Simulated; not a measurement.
# MgSe (001) on Rh(100): work function and capacitance

How does MgSe (001) on Rh(100) act as a gate dielectric or work-function layer?

Program: an electronic-structure code. Level of theory: plane-wave DFT, PBE-D3(BJ), built-in PAW. Results are calculated unless marked as measured.

**1. Set-up**

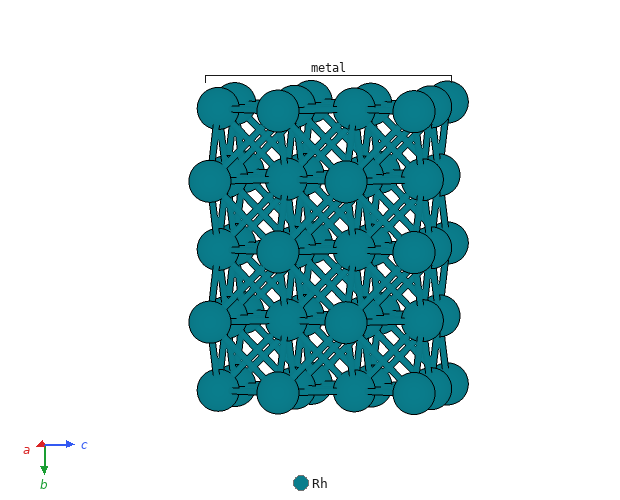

Start, viewed from the side, with the c axis across the page; rhodium blue. 2×2×1 cells are drawn. Some periodic images of atoms are drawn too.

The cell holds 8 atoms: 8 Rh. Its edges and angles: a = 3.861 Å, b = 3.861 Å, c = 23.628 Å, α = 90.0°, β = 90.0°, γ = 90.0°. Vacuum lies along c.

**2. The bare metal**

The metal alone, strained to the film's lattice, gives the work function from which the change is counted. The dipole correction removes the false field that a one-sided slab makes across the periodic vacuum, so each face gets a flat vacuum level of its own.

File input.yaml:

```yaml
crystal:
  lattice:
    - [3.86080303, 0.0, 0.0]
    - [0.0, 3.86080303, 0.0]
    - [0.0, 0.0, 23.628071636]
  atoms:
    - { symbol: Rh, position: [0.0, 0.5, 0.3809028574] }
    - { symbol: Rh, position: [0.5, 0.0, 0.3809028574] }
    - { symbol: Rh, position: [0.0, 0.0, 0.4603009525] }
    - { symbol: Rh, position: [0.5, 0.5, 0.4603009525] }
    - { symbol: Rh, position: [0.0, 0.5, 0.5396990475] }
    - { symbol: Rh, position: [0.5, 0.0, 0.5396990475] }
    - { symbol: Rh, position: [0.0, 0.0, 0.6190971426] }
    - { symbol: Rh, position: [0.5, 0.5, 0.6190971426] }
kpoints:
  mp_grid: { grid: [10, 10, 1] }
hamiltonian:
  xc: pbe
  dispersion: d3bj
scf:
  occupations: { method: fermi_dirac, width: 0.1 }
  convergence: { dr2_threshold: 1.0e-09 }
efield:
  axis: 3
  dipole_correction: true
  ramp_position: 0.97
  ramp_width: 0.06
relax:
  f_tol: 0.01
  max_steps: 90
  constraints: [{ sites: [0, 1, 2, 3] }]
output:
  write_potential: true
  write_density: true
  volumetric_format: npy
```

Launch:

```console
> dft run input.yaml --threads 4 --pin off --max-ram 12288MiB --backend cpu --events-out ev --progress --plain --runs-dir out
```

Numbers of over 12 decimals in the logs are rounded to 6 here.

Log:

```text
Engine: dft, aarch64-unknown-linux-gnu
Pseudopotentials: kind: paw
Pseudopotential: Rh, paw, valence charge 17, recommended cutoff 420 eV (normal), Rh.paw
Functional definition: PBE
  parameter kappa = 0.804
  parameter beta = 0.066725
  exchange = pbe_x(kappa = kappa, mu = beta*pi^2/3)
  correlation = pbe_c(beta = beta)
Crystal: 8 atoms, lattice volume = 352.195 Å³
Basis set: ecut = 420 eV, 6919 PW (Γ), exchange–correlation on 54×54×320 points (8 copies of the dense FFT grid, shifted against one another)
Bands: 82, of which v1, the nominal top of the filled ones, is band 68 counted from 1 (67 counted from 0)
Symmetry: 16 space group operations
k-points: 21 of 100
Non-local potential: Rh, projectors of the file, l = 0: 3, l = 1: 2, l = 2: 2, l = 3: 1
PAW form: soft (Blöchl's): semilocal exchange-correlation on the pseudo side does not see the compensation charge
PAW one-centre angular grid: Rh, 590 points (default); XC on 64 Gauss nodes
Initial density: superposition of atomic densities (neutral atoms: chi_scale 0, normalization atom), corrected by the library's trained network
Initial wavefunctions: pseudopotential atomic-orbital guess
Functional: x = pbe(κ = 0.804, μ = 0.219515), c = pbe(β = 0.066725)
SCF iter   1: F=—  HF=-51222.284295 eV  |F-HF|=—  |Δ(HF+E_count)|=         —  Δρ=4.59e-3  dr2=2.18e-1  ethr=1.77e-3  p=-0.000 e·Å  D=-7.56e-15 V/Å  ΔV_dip=0.00 eV  dr2_dipole=1.03e-7  V_vac-E_F(+/−)=4.76/4.76 eV  ⟨swp⟩=7.8  Hψ=7404  notcnv=0  defer=9
efield: sawtooth ramp at fractional position 0.9700 (set: `efield.ramp_position`, or a place that a band, a saddle search or an elastic batch's reference lends), width 0.0600; the density the first Hamiltonian is built on has a dipole p = -0.000 e·Å; the dipole correction subtracts the counter field D = -7.56e-15 V/Å, which shifts the + side's vacuum level by +0.00 eV against the − side's; the planar-averaged density in the ramp window peaks in size at 7.5e-6 e/Å³
preconditioner: auto → LDOS  [metal: Δε(μ)=0.016 eV  Ē_g=5.044 eV  σ=0.100 eV  W_gap=0.04  n_scr=80 (ndim 8)  ℏωp=16.8 eV  f_vac=0.615  D(μ)=15.57/eV (n_scr^D=140)  β→1.0]
SCF iter   2: F=—  HF=-51222.285537 eV  |F-HF|=—  |Δ(HF+E_count)|=   1.24e-3  Δρ=3.81e-3  dr2=4.88e-2  ethr=1.61e-4  p=-0.000 e·Å  D=-4.66e-5 V/Å  ΔV_dip=0.00 eV  dr2_dipole=7.02e-7  V_vac-E_F(+/−)=5.06/5.06 eV  ⟨swp⟩=2.4  Hψ=2947  notcnv=0  defer=24
SCF iter   3: F=—  HF=-51222.278676 eV  |F-HF|=—  |Δ(HF+E_count)|=   6.86e-3  Δρ=8.93e-4  dr2=1.01e-2  ethr=3.59e-5  p=0.000 e·Å  D=1.08e-5 V/Å  ΔV_dip=-0.00 eV  dr2_dipole=1.48e-12  V_vac-E_F(+/−)=5.01/5.01 eV  ⟨swp⟩=2.0  Hψ=2662  notcnv=0  defer=24
SCF iter   4: F=—  HF=-51222.278086 eV  |F-HF|=—  |Δ(HF+E_count)|=   5.90e-4  Δρ=4.20e-4  dr2=7.28e-4  ethr=7.39e-6  p=-0.000 e·Å  D=-5.90e-6 V/Å  ΔV_dip=0.00 eV  dr2_dipole=3.46e-11  V_vac-E_F(+/−)=5.04/5.04 eV  ⟨swp⟩=2.0  Hψ=2524  notcnv=0  defer=24
SCF iter   5: F=—  HF=-51222.278036 eV  |F-HF|=—  |Δ(HF+E_count)|=   5.04e-5  Δρ=8.15e-5  dr2=7.88e-5  ethr=5.35e-7  p=-0.000 e·Å  D=-6.55e-7 V/Å  ΔV_dip=0.00 eV  dr2_dipole=4.04e-9  V_vac-E_F(+/−)=5.05/5.05 eV  ⟨swp⟩=2.1  Hψ=2266  notcnv=0  defer=24
SCF iter   6: F=—  HF=-51222.278053 eV  |F-HF|=—  |Δ(HF+E_count)|=   1.67e-5  Δρ=2.18e-5  dr2=2.45e-6  ethr=5.80e-8  p=-0.000 e·Å  D=-1.45e-6 V/Å  ΔV_dip=0.00 eV  dr2_dipole=3.05e-11  V_vac-E_F(+/−)=5.06/5.06 eV  ⟨swp⟩=2.1  Hψ=2243  notcnv=0  defer=24
SCF iter   7: F=—  HF=-51222.277116 eV  |F-HF|=—  |Δ(HF+E_count)|=   9.36e-4  Δρ=9.25e-6  dr2=5.04e-7  ethr=1.80e-9  p=0.000 e·Å  D=7.40e-8 V/Å  ΔV_dip=-0.00 eV  dr2_dipole=1.01e-11  V_vac-E_F(+/−)=5.06/5.06 eV  ⟨swp⟩=2.5  Hψ=3066  notcnv=0  defer=24
SCF iter   8: F=—  HF=-51222.277117 eV  |F-HF|=—  |Δ(HF+E_count)|=   2.79e-7  Δρ=4.89e-6  dr2=6.33e-8  ethr=3.70e-10  p=-0.000 e·Å  D=-8.78e-7 V/Å  ΔV_dip=0.00 eV  dr2_dipole=2.33e-11  V_vac-E_F(+/−)=5.06/5.06 eV  ⟨swp⟩=2.1  Hψ=2513  notcnv=0  defer=24
SCF iter   9: F=—  HF=-51222.277117 eV  |F-HF|=—  |Δ(HF+E_count)|=   1.21e-7  Δρ=1.20e-6  dr2=4.10e-9  ethr=4.65e-11  p=0.000 e·Å  D=1.76e-7 V/Å  ΔV_dip=-0.00 eV  dr2_dipole=1.45e-12  V_vac-E_F(+/−)=5.06/5.06 eV  ⟨swp⟩=2.1  Hψ=2583  notcnv=0  defer=24
SCF iter  10: F=-51222.277117 eV  HF=-51222.277117 eV  |F-HF|=8.69e-9  |Δ(HF+E_count)|=   5.60e-8  Δρ=4.30e-7  dr2=6.84e-10  ethr=1.00e-12  p=-0.000 e·Å  D=-1.49e-7 V/Å  ΔV_dip=0.00 eV  dr2_dipole=6.60e-12  V_vac-E_F(+/−)=5.06/5.06 eV  ⟨swp⟩=9.1  Hψ=11521  notcnv=0
SCF 1 converged in 10 iterations: F = -51222.277117 eV  dr2 = 6.84e-10
  greatest PAW one-centre occupation: 1.000 electrons in one spin orbital (limit 2), on the Rh atom at site 3 (counted from 0), in its partial waves of l = 0
relax step   1: F+E_penalty+E_count = -51222.27711679 eV  Δ(F+E_penalty+E_count) = +0.000e0 eV  max|allowed force component| = 4.575e-1 eV/Å  Δτ_max = 0.0000 Å  (10 SCF iters, accepted)
Initial density: handed on by an earlier stage of this run
Initial wavefunctions: those handed on with the density
iter 1 solved again at ethr=1.31e-3 eV; its pass at ethr=3.10e-3 eV (dr2=1.78e0 eV) is discarded
SCF iter   1: F=—  HF=-51222.329061 eV  |F-HF|=—  |Δ(HF+E_count)|=         —  Δρ=9.01e-3  dr2=1.57e0  ethr=1.31e-3  p=-0.000 e·Å  D=-4.89e-7 V/Å  ΔV_dip=0.00 eV  dr2_dipole=4.36e-1  V_vac-E_F(+/−)=5.04/5.04 eV  ⟨swp⟩=1.0  Hψ=5727  notcnv=0  defer=27
efield: sawtooth ramp at fractional position 0.9700 (set: `efield.ramp_position`, or a place that a band, a saddle search or an elastic batch's reference lends), width 0.0600; the density the first Hamiltonian is built on has a dipole p = -0.000 e·Å; the dipole correction subtracts the counter field D = -4.89e-7 V/Å, which shifts the + side's vacuum level by +0.00 eV against the − side's; the planar-averaged density in the ramp window peaks in size at 1.2e-5 e/Å³
preconditioner: auto → LDOS  [metal: Δε(μ)=0.004 eV  Ē_g=5.174 eV  σ=0.100 eV  W_gap=0.01  n_scr=80 (ndim 8)  ℏωp=16.8 eV  f_vac=0.619  D(μ)=15.70/eV (n_scr^D=140)  β→1.0]
SCF iter   2: F=—  HF=-51222.308653 eV  |F-HF|=—  |Δ(HF+E_count)|=   2.04e-2  Δρ=3.69e-3  dr2=1.08e-1  ethr=1.16e-3  p=-0.002 e·Å  D=-1.19e-3 V/Å  ΔV_dip=0.03 eV  dr2_dipole=2.97e-2  V_vac-E_F(+/−)=5.10/5.07 eV  ⟨swp⟩=2.0  Hψ=1825  notcnv=0  defer=27
SCF iter   3: F=—  HF=-51222.300869 eV  |F-HF|=—  |Δ(HF+E_count)|=   7.78e-3  Δρ=1.96e-3  dr2=1.26e-2  ethr=7.95e-5  p=0.002 e·Å  D=1.22e-3 V/Å  ΔV_dip=-0.03 eV  dr2_dipole=9.35e-5  V_vac-E_F(+/−)=5.04/5.07 eV  ⟨swp⟩=2.0  Hψ=2823  notcnv=0  defer=27
[...]
SCF iter  11: F=-51222.298091 eV  HF=-51222.298091 eV  |F-HF|=6.91e-9  |Δ(HF+E_count)|=   2.31e-8  Δρ=1.76e-7  dr2=1.23e-10  ethr=1.00e-12  p=-0.001 e·Å  D=-4.03e-4 V/Å  ΔV_dip=0.01 eV  dr2_dipole=5.43e-12  V_vac-E_F(+/−)=5.08/5.07 eV  ⟨swp⟩=9.0  Hψ=10976  notcnv=0
SCF 2 converged in 11 iterations: F = -51222.298091 eV  dr2 = 1.23e-10
  greatest PAW one-centre occupation: 1.000 electrons in one spin orbital (limit 2), on the Rh atom at site 5 (counted from 0), in its partial waves of l = 0
relax step   2: F+E_penalty+E_count = -51222.29809083 eV  Δ(F+E_penalty+E_count) = -2.097e-2 eV  max|allowed force component| = 2.532e-1 eV/Å  Δτ_max = 0.0988 Å  (11 SCF iters, accepted)
SCF iter   1: F=—  HF=-51222.312178 eV  |F-HF|=—  |Δ(HF+E_count)|=         —  Δρ=3.60e-3  dr2=2.21e-1  ethr=2.26e-3  p=-0.001 e·Å  D=-4.02e-4 V/Å  ΔV_dip=0.01 eV  dr2_dipole=5.88e-2  V_vac-E_F(+/−)=5.09/5.08 eV  ⟨swp⟩=3.4  Hψ=2579  notcnv=0  defer=29
efield: sawtooth ramp at fractional position 0.9700 (set: `efield.ramp_position`, or a place that a band, a saddle search or an elastic batch's reference lends), width 0.0600; the density the first Hamiltonian is built on has a dipole p = -0.001 e·Å; the dipole correction subtracts the counter field D = -4.02e-4 V/Å, which shifts the + side's vacuum level by +0.01 eV against the − side's; the planar-averaged density in the ramp window peaks in size at 9.8e-6 e/Å³
preconditioner: auto → LDOS  [metal: Δε(μ)=0.018 eV  Ē_g=5.143 eV  σ=0.100 eV  W_gap=0.04  n_scr=80 (ndim 8)  ℏωp=16.8 eV  f_vac=0.617  D(μ)=15.58/eV (n_scr^D=140)  β→1.0]
SCF iter   2: F=—  HF=-51222.309617 eV  |F-HF|=—  |Δ(HF+E_count)|=   2.56e-3  Δρ=1.45e-3  dr2=2.11e-2  ethr=1.62e-4  p=0.001 e·Å  D=4.54e-4 V/Å  ΔV_dip=-0.01 eV  dr2_dipole=6.42e-3  V_vac-E_F(+/−)=5.06/5.07 eV  ⟨swp⟩=1.8  Hψ=2142  notcnv=0  defer=28
SCF iter   3: F=—  HF=-51222.308673 eV  |F-HF|=—  |Δ(HF+E_count)|=   9.43e-4  Δρ=9.54e-4  dr2=3.59e-3  ethr=1.55e-5  p=-0.002 e·Å  D=-9.25e-4 V/Å  ΔV_dip=0.02 eV  dr2_dipole=3.42e-4  V_vac-E_F(+/−)=5.09/5.07 eV  ⟨swp⟩=2.0  Hψ=2853  notcnv=0  defer=28
SCF iter   4: F=—  HF=-51222.308033 eV  |F-HF|=—  |Δ(HF+E_count)|=   6.40e-4  Δρ=1.46e-4  dr2=1.91e-4  ethr=2.64e-6  p=-0.001 e·Å  D=-3.10e-4 V/Å  ΔV_dip=0.01 eV  dr2_dipole=7.94e-6  V_vac-E_F(+/−)=5.08/5.07 eV  ⟨swp⟩=2.1  Hψ=2556  notcnv=0  defer=28
SCF iter   5: F=—  HF=-51222.308056 eV  |F-HF|=—  |Δ(HF+E_count)|=   2.26e-5  Δρ=8.08e-5  dr2=4.01e-5  ethr=1.40e-7  p=-0.001 e·Å  D=-2.84e-4 V/Å  ΔV_dip=0.01 eV  dr2_dipole=1.45e-6  V_vac-E_F(+/−)=5.08/5.07 eV  ⟨swp⟩=2.5  Hψ=2552  notcnv=0  defer=28
SCF iter   6: F=—  HF=-51222.308093 eV  |F-HF|=—  |Δ(HF+E_count)|=   3.71e-5  Δρ=3.02e-5  dr2=5.71e-6  ethr=2.95e-8  p=-0.001 e·Å  D=-2.63e-4 V/Å  ΔV_dip=0.01 eV  dr2_dipole=1.38e-7  V_vac-E_F(+/−)=5.08/5.07 eV  ⟨swp⟩=1.3  Hψ=1833  notcnv=0  defer=28
SCF iter   7: F=—  HF=-51222.307154 eV  |F-HF|=—  |Δ(HF+E_count)|=   9.39e-4  Δρ=9.20e-6  dr2=3.08e-7  ethr=4.20e-9  p=-0.000 e·Å  D=-2.38e-4 V/Å  ΔV_dip=0.01 eV  dr2_dipole=3.45e-11  V_vac-E_F(+/−)=5.08/5.07 eV  ⟨swp⟩=2.1  Hψ=2311  notcnv=0  defer=28
SCF iter   8: F=—  HF=-51222.307156 eV  |F-HF|=—  |Δ(HF+E_count)|=   1.50e-6  Δρ=2.86e-6  dr2=5.89e-8  ethr=2.26e-10  p=-0.000 e·Å  D=-2.33e-4 V/Å  ΔV_dip=0.01 eV  dr2_dipole=9.15e-9  V_vac-E_F(+/−)=5.08/5.07 eV  ⟨swp⟩=2.5  Hψ=2727  notcnv=0  defer=28
SCF iter   9: F=—  HF=-51222.307156 eV  |F-HF|=—  |Δ(HF+E_count)|=   2.63e-7  Δρ=9.59e-7  dr2=1.14e-8  ethr=4.33e-11  p=-0.000 e·Å  D=-2.33e-4 V/Å  ΔV_dip=0.01 eV  dr2_dipole=6.65e-11  V_vac-E_F(+/−)=5.08/5.07 eV  ⟨swp⟩=1.9  Hψ=2223  notcnv=0  defer=28
SCF iter  10: F=-51222.307156 eV  HF=-51222.307156 eV  |F-HF|=7.85e-9  |Δ(HF+E_count)|=   3.16e-8  Δρ=4.42e-7  dr2=8.37e-10  ethr=1.00e-12  p=-0.000 e·Å  D=-2.32e-4 V/Å  ΔV_dip=0.01 eV  dr2_dipole=4.62e-13  V_vac-E_F(+/−)=5.08/5.07 eV  ⟨swp⟩=7.4  Hψ=11812  notcnv=0
SCF 3 converged in 10 iterations: F = -51222.307156 eV  dr2 = 8.37e-10
relax step   3: F+E_penalty+E_count = -51222.30715587 eV  Δ(F+E_penalty+E_count) = -9.065e-3 eV  max|allowed force component| = 8.324e-3 eV/Å  Δτ_max = 0.0411 Å  (10 SCF iters, accepted)
NSCF: frozen V_eff on 21 k-points
the band table was solved once a step of the walk had ended and its energy, with any forces and stress, was formed, with the checks that follow a solve (8949 applications of the Hamiltonian). They found nothing against the state; the energy, forces and stress were not computed again (output.eigenvalues in the input reference)
WARN: The output density's exchange-correlation potential varies sharply where the density is thin. Do not read a vacuum level from v_tot or v_xc, or from such a field of the output density. On a cell that repeats whose density bears no net charge and no dipole along the vacuum's axis use v_es (v_loc + v_h of the components); under efield.dipole_correction with no amplitude use v_es + v_field, which holds any externa [...]
SCF converged after 10 iterations
Free energy (F): -51222.307156 eV
Harris-Foulkes:  -51222.307156 eV  (|F-HF|=7.85e-9)
Internal energy: -51221.799824 eV  (E = F + TS)
E sigma→0 (E₀):  -51222.053490 eV
Entropy (-TS):   -0.507332 eV (-63.417 meV/atom)
Fermi energy:    3.504295 eV
Dipole field:    D = -0.000233 V/Å  (p = -0.000454 e·Å, saw-weighted, corrected)
Work function:   Φ+ = 5.0758 eV   Φ− = 5.0703 eV
Levels:          The Fermi level and band energies are counted from a zero that moves with the ramp; work functions are not
--- Per-component energies (eV) ---
  E_band       = -3193.348160
  E_kinetic    = 4576.101081
  E_local      = -223914.173187  (includes V_loc(G=0)·N_el)
  E_nonlocal   = 2846.411999
  E_hartree    = 108844.310347
  E_xc         = -1766.281291
  E_vxc        = -2216.116244  (∫ρ·V_xc dr)
  E_paw        = -28698.706760  (= ΣΔE_a)
  E_vpaw       = -2174.192041  (= ΣTr[D̂ρ^β])
  E_aug_tail   = 0.006880  (compensation charges beyond the density's cutoff)
  E_efield     = 0.000000  (sawtooth field / dipole correction)
  E_vefield    = -0.000398  (∫n·V_field dr)
  E_ewald      = 86894.079917
  E_disp       = -3.548810  (pairwise vdW)
  E_smearing   = -0.507332  (= −TS)
  E_closure    = 0.000000  (closes the sum)
  Σ components = -51222.307156   (vs F -51222.307156, Δ=0.00e0)
--- Forces (eV/Å), atoms counted from 1 ---
  atom   1  Rh     0.00000000    -0.00000000     0.46430244
  atom   2  Rh     0.00000000    -0.00000000     0.46430244
  atom   3  Rh     0.00000000    -0.00000000    -0.46245753
  atom   4  Rh     0.00000000     0.00000000    -0.46245753
  atom   5  Rh     0.00000000     0.00000000    -0.00832442
  atom   6  Rh     0.00000000    -0.00000000    -0.00832442
  atom   7  Rh    -0.00000000     0.00000000     0.00648387
  atom   8  Rh    -0.00000000     0.00000000     0.00648387
  max |Σ_I F_I| component: 8.70e-6 eV/Å
--- Band table (eV; the first three rows and the last of 21) ---
  k-point 0: bands = [... 64 lower, 3.6300, 3.8100, 3.8108, 3.8944, 4.1114, 4.2528, 4.2528, 4.2644, ... 10 higher]
  k-point 1: bands = [... 64 lower, 3.5549, 3.6642, 3.7189, 3.7838, 4.0188, 4.0228, 4.0386, 4.1765, ... 10 higher]
  k-point 2: bands = [... 64 lower, 3.2832, 3.3639, 3.3717, 3.4672, 3.6984, 3.7314, 3.8183, 4.1206, ... 10 higher]
  k-point 20: bands = [... 64 lower, 3.2461, 3.2461, 3.2961, 3.2961, 4.0175, 4.0175, 4.0316, 4.0316, ... 10 higher]
--- Relaxed structure (3 steps of the walk, 3 accepted, 0 SCFs on fresh bases) ---
  F+E_penalty+E_count = -51222.30715587 eV   max|allowed force component| = 8.324e-3 eV/Å
  atoms:
    - { symbol: Rh, position: [0.0, 0.5, 0.380903] }
    - { symbol: Rh, position: [0.5, 0.0, 0.380903] }
    - { symbol: Rh, position: [0.0, 0.0, 0.460301] }
    - { symbol: Rh, position: [0.5, 0.5, 0.460301] }
    - { symbol: Rh, position: [0, 0.5, 0.540012] }
    - { symbol: Rh, position: [0.5, 0, 0.540012] }
    - { symbol: Rh, position: [0, 0, 0.616658] }
    - { symbol: Rh, position: [0.5, 0.5, 0.616658] }
```

It took 47 s on 4 threads of Arm Neoverse V1, shared host; peak memory 1.1 GiB.

Step by step:

```
step  energy less that of the first step (eV)  largest force component (eV/Å)
   1                                   0.0000                          0.4575
   2                                  -0.0210                          0.2532
   3                                  -0.0300                          0.0083
```

Forces are held to the 16 operations that the run works with; a distortion that breaks them can't arise in this run.

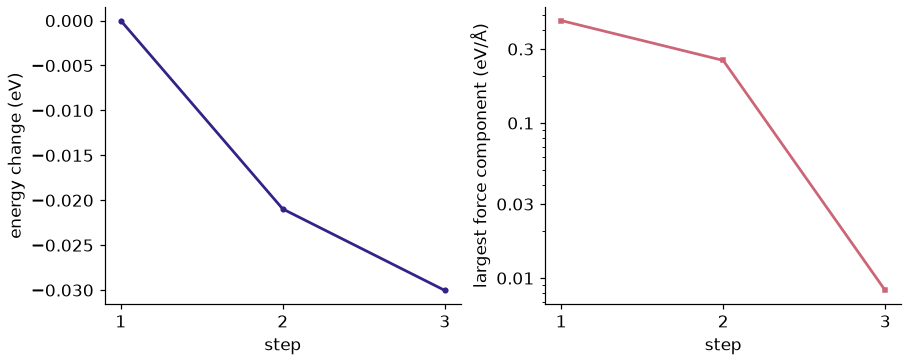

Energy and largest force along the relaxation.

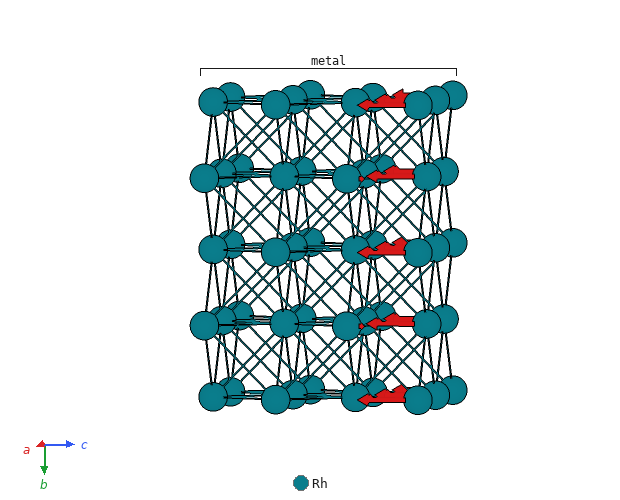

Displacements in the relaxation, exaggerated; the longest in the cell stands for 0.06 Å. 2×2×1 cells are drawn. Some periodic images of atoms are drawn too.

The atoms that moved most (Å):

| atom | dx | dy | dz | length |
| --- | --- | --- | --- | --- |
| Rh7 | 0.000 | 0.000 | -0.058 | 0.058 |
| Rh8 | 0.000 | 0.000 | -0.058 | 0.058 |
| Rh5 | 0.000 | 0.000 | 0.007 | 0.007 |
| Rh6 | 0.000 | 0.000 | 0.007 | 0.007 |

The relaxed structure:

```cif
data_structure
_symmetry_space_group_name_H-M 'P 1'
_symmetry_Int_Tables_number 1
_cell_length_a 3.8608
_cell_length_b 3.8608
_cell_length_c 23.6281
_cell_angle_alpha 90.000
_cell_angle_beta 90.000
_cell_angle_gamma 90.000
_cell_volume 352.20
loop_
_atom_site_label
_atom_site_type_symbol
_atom_site_fract_x
_atom_site_fract_y
_atom_site_fract_z
_atom_site_occupancy
Rh1 Rh 0.00000 0.50000 0.38090 1
Rh2 Rh 0.50000 0.00000 0.38090 1
Rh3 Rh 0.00000 0.00000 0.46030 1
Rh4 Rh 0.50000 0.50000 0.46030 1
Rh5 Rh 0.00000 0.50000 0.54001 1
Rh6 Rh 0.50000 0.00000 0.54001 1
Rh7 Rh 0.00000 0.00000 0.61666 1
Rh8 Rh 0.50000 0.50000 0.61666 1
```

This step gave:

| Quantity | Value |
| --- | --- |
| energy at zero smearing | -51222.0535 eV |
| work function, upper face | 5.076 eV |
| dipole along the normal | -4.54e-4 e·Å |

Running mean over 1.876 and then 2.73 Å of the planar mean; the ramp of the sawtooth is left out. The electron's electrostatic potential energy less the Fermi level by z:

| z (Å) | electron's electrostatic potential energy less the Fermi level (eV) |
| --- | --- |
| 4 | 5.07 |
| 6 | 4.82 |
| 8 | -3.60 |
| 10 | -12.4 |
| 12 | -12.9 |
| 14 | -12.2 |
| 16 | -0.933 |
| 18 | 5.00 |
| 20 | 5.08 |

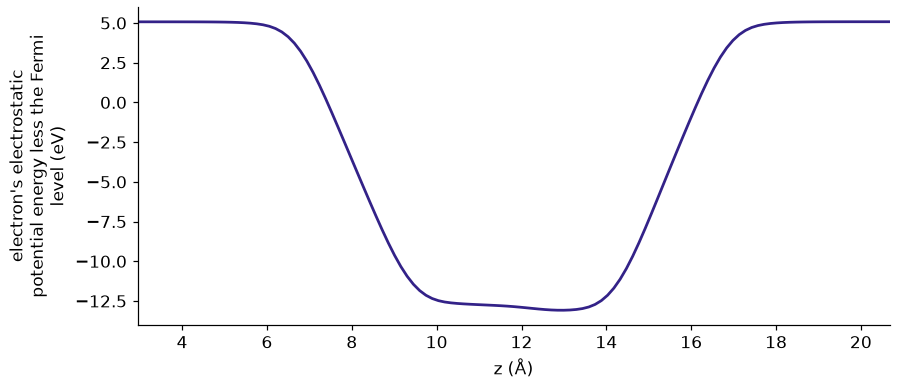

Electron's electrostatic potential energy less the Fermi level against z.

The relaxation took 3 steps and lowered the energy by 0.030 eV; the largest force on the free atoms ends at 0.0083 eV/Å.

The work function of the upper face is 5.08 eV.

(Continued in part 2 of 5.)

[Logs are printed without paths, hosts, clocks, repeated set-up lines and the standing remarks that a program may print on its own settings, such as how far it seeks lower states.]

[Hosts, paths, dates, database ids (printed as entryN), source tags and the programs' standing remarks are cut or masked in the printed files.]

[Maps of the electrostatic potential energy from the program leave out the sawtooth potential of an applied field or a dipole correction, so their vacuum need not be flat; planar profiles and work functions include it.]
